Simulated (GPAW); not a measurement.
# Eigenchannels: In chain with one bond drawn out by 0.2 Å

The transmission of an In chain with one bond drawn out by 0.2 Å is taken apart here into eigenchannels, independent ways through the junction (LDA in GPAW, DZP basis). They are numbered by size at each energy, so that one number can stand for different waves at different energies. The atoms stand where they were built, without relaxation. Spin–orbit coupling is left out. Both spins are treated alike.

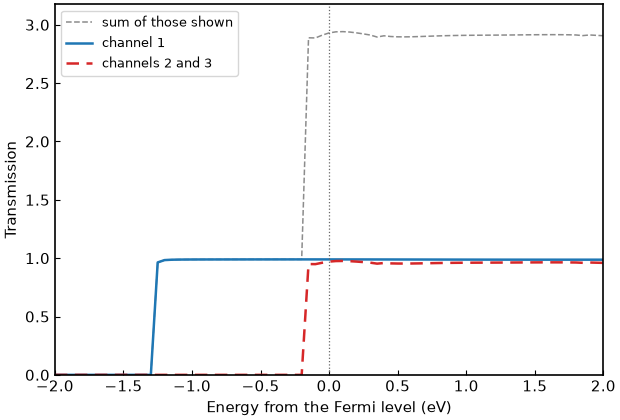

At the Fermi level channel 1, channel 2 and channel 3 pass 0.99, 0.97 and 0.97 of an electron wave for each spin. In this window channel 2 passes more than a tenth only from −0.15 eV on. The leads are straight, evenly spaced chains, which a free chain of such atoms needn't be.

Values given without a source come from calculations.

Cost of the run (GPAW, transmission, LDA, LCAO, In, 10 atoms, k-mesh 1×1×3, basis dzp, transverse mesh 1×1): 36 s of wall time on 1 thread of Arm Neoverse V2, shared host.
